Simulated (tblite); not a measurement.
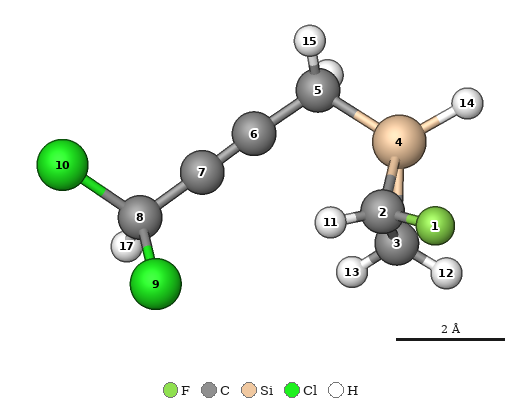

*The structure (ball-and-stick view, seen at a tilt; atoms are numbered from 1 in the order of the input).*

Bond lengths as drawn: C–C 1.20 to 1.54 Å, C–Cl 1.80 Å, C–F 1.37 Å, C–H 1.08 to 1.09 Å, C–Si 1.89 to 1.91 Å and H–Si 1.45 Å.

Frequency calculation, with input and output: C6H7Cl2FSi

- system: C6H7Cl2FSi
- method: GFN2-xTB harmonic vibrations, gas phase (tblite 0.8.0)

It belongs to a series of runs on one base structure; here: H on C replaced by CHCl2.

The program's output
```
mode    cm-1     km/mol
  1       7.1      0.50
  2      24.3      0.76
  3      39.7      0.16
  4      80.1      1.07
  5     102.6      5.31
  6     138.4      2.41
  7     165.3      5.93
  8     227.4      0.89
  9     240.2      3.12
 10     277.6      1.61
 11     366.8     20.79
 12     393.8      1.79
 13     403.0      4.00
 14     429.8      5.10
 15     462.7     55.90
 16     579.9     68.92
 17     636.3      9.44
 18     647.2      0.51
 19     661.9      3.07
 20     670.4     12.40
 21     718.0     75.92
 22     757.8     56.39
 23     782.6     55.51
 24     837.0     55.00
 25     889.7     81.77
 26     962.1     63.83
 27    1055.8      9.51
 28    1091.1      8.75
 29    1099.1      4.47
 30    1115.9     52.30
 31    1123.3     56.16
 32    1153.0      9.04
 33    1183.8     40.65
 34    1256.2     23.61
 35    1269.2     16.21
 36    1406.7      7.92
 37    1425.6      3.70
 38    2369.4    429.27
 39    2374.6     39.55
 40    2926.9      0.29
 41    2967.9     11.79
 42    2980.7     12.74
 43    3004.3     28.81
 44    3063.6      9.70
 45    3085.7     17.94
```

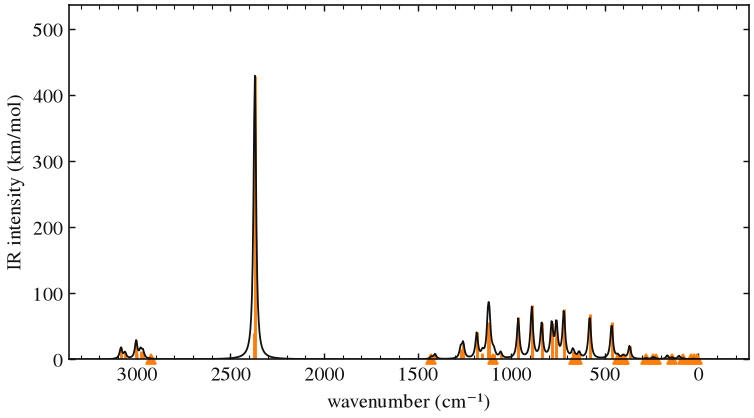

*Harmonic infrared spectrum, unscaled: sticks (degenerate modes added up, dark ones marked on the axis) with a Lorentzian envelope of 16 cm⁻¹ full width, scaled to the tallest stick.*

45 modes from 7 to 3086 cm⁻¹, none imaginary. The strongest line is at 2369 cm⁻¹ (429 km/mol).

This output came from the following input.

The input
```
{"job": {"kind": "ir", "xc": "GFN2-xTB", "basis": "xTB"}, "charge": 0, "multiplicity": 1}
F     -2.213273    -1.660890    -2.340860
C     -1.295687    -1.041559    -1.527850
C     -0.187276    -1.961934    -0.995248
Si    -1.354802    -1.332706     0.344372
C     -0.744428     0.076478     1.482531
C      0.265394     0.857186     0.823873
C      1.141046     1.458431     0.261429
C      2.114184     2.221888    -0.459888
Cl     1.888478     1.985731    -2.228621
Cl     1.959706     3.969979    -0.078646
H     -0.991670    -0.111852    -1.997996
H     -0.260683    -2.985571    -1.333864
H      0.818052    -1.576955    -1.093513
H     -2.374895    -2.198159     0.905728
H     -1.576105     0.726020     1.759627
H     -0.335529    -0.345278     2.401550
H      3.140492     1.931221    -0.226627
```

The first line tells a small driver script what to run in tblite; the rest is the geometry in Å.

Command:
```bash
OMP_NUM_THREADS=1 python <driver script> task.json out
```

Summary

- outcome: converged
- total energy: −866.6773 eV
- zero-point energy: 67.8400 kcal/mol
- hardware: 1 CPU thread, shared host
- wall time: 1.6 s
- peak memory: 0.18 GiB

Hardware used: one thread of Arm Neoverse N1. The machine was shared with other jobs.
